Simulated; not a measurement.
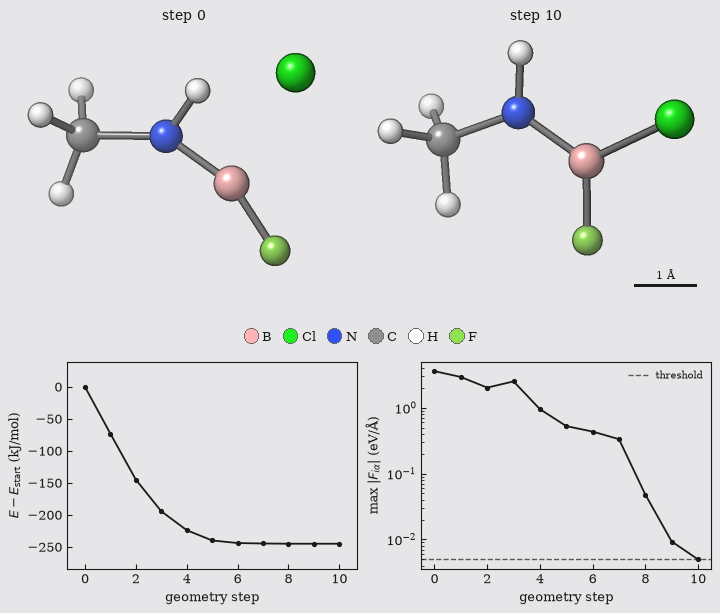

First and last geometry of a relaxation of CH$_{4}$BClFN (started from a transition state, displaced along its imaginary mode), with the history of the run. Style: ball-and-stick. Shown from a free direction.

Computed with an electronic-structure code, RKS PBE0-D4/def2-TZVP.

Input file:
```yaml
crystal:
  periodic: [false, false, false]
  atoms:
    - {symbol: B, position_ang: [-1.002896, -0.726695, 0.664254]}
    - {symbol: Cl, position_ang: [-0.349113, -2.739177, -0.152515]}
    - {symbol: N, position_ang: [-0.005825, -0.149971, -0.018893]}
    - {symbol: C, position_ang: [0.647269, 1.119591, -0.328345]}
    - {symbol: H, position_ang: [0.222658, -1.058864, -0.335895]}
    - {symbol: F, position_ang: [-2.038627, -0.775974, 1.458858]}
    - {symbol: H, position_ang: [1.695155, 1.058141, -0.025099]}
    - {symbol: H, position_ang: [0.207787, 2.001053, 0.147683]}
    - {symbol: H, position_ang: [0.623590, 1.271795, -1.410049]}
basis:
  gaussian: {orbitals: def2-TZVP}
hamiltonian: {xc: pbe0, dispersion: d4}
relax: {f_tol: 0.005, max_steps: 200}
```

**Did the run converge, and what did it change?**

It converged. The largest move after the best rigid fit is that of Cl2, 0.88 Å. Largest moves by element: Cl 0.88 Å, H 0.78 Å, F 0.71 Å, N 0.40 Å, B 0.38 Å, C 0.15 Å. Some distances before and after: Cl2–H5 1.784 → 2.841 Å, B1–Cl2 2.268 → 1.769 Å, Cl2–N3 2.615 → 2.750 Å, B1–N3 1.339 → 1.386 Å. New bonds form: B1–Cl2 (2.27 → 1.77 Å). Among the angles between lasting bonds that change: N3–B1–F6 156.5° → 121.2°, B1–N3–H5 86.5° → 118.4°, B1–N3–C4 144.6° → 125.8°. Over 10 geometry steps the energy falls by 244.9 kJ/mol. The largest force component goes from 3.6 to 0.005 eV/Å. The run took about 2.2 core-minutes on a shared host.
